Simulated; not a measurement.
Given this structure, coordinates from a relaxation at fixed volume with the program, DFT PBEsol, scalar-relativistic, plane waves, PAW; the starting structure was generated, so it need not be a known form of this composition, written in its standard cell:

```cif
data_structure
_symmetry_space_group_name_H-M 'P 1'
_symmetry_Int_Tables_number 1
_cell_length_a 4.3453
_cell_length_b 4.3453
_cell_length_c 7.5125
_cell_angle_alpha 90.000
_cell_angle_beta 90.000
_cell_angle_gamma 120.000
_cell_volume 122.85
loop_
_atom_site_label
_atom_site_type_symbol
_atom_site_fract_x
_atom_site_fract_y
_atom_site_fract_z
_atom_site_occupancy
Cm1 Cm 0.00000 0.00000 0.00000 1
Cm2 Cm 0.00000 0.00000 0.50000 1
Sb1 Sb 0.33333 0.66667 0.25000 1
Sb2 Sb 0.66667 0.33333 0.75000 1
```

### What does the kinematic electron diffraction pattern along [001] look like at 200 kV (B = 1 Å²)?

The spots form a hexagonal net with both shortest vectors at d = 3.76 Å, 60.0° apart. They are 1 -1 0 and 1 0 0. The pattern has symmetry 6mm. No reflection of this zone is absent.

Strongest reflections with d > 1.16 Å, one of each family (|F|² from tabulated Gaussian fits of the electron scattering factors, times a small damping for the curvature of the Ewald sphere):

```csv
hkl,d (Å),I (strongest = 100)
2 -1 0,2.173,100
1 0 0,3.763,36
3 0 0,1.254,28
2 0 0,1.882,12
3 -1 0,1.422,7
```

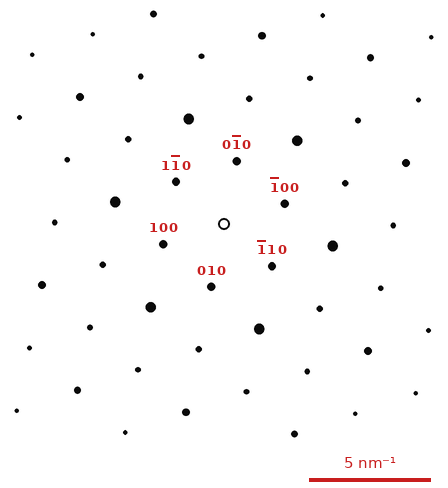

Calculated pattern, seen from the source side with [001] pointing towards the source.

The PBEsol fixed-volume relaxation behind this (4 atoms in its input) needed 44 s of wall time on 4 threads (processor not recorded). The program was a development build.
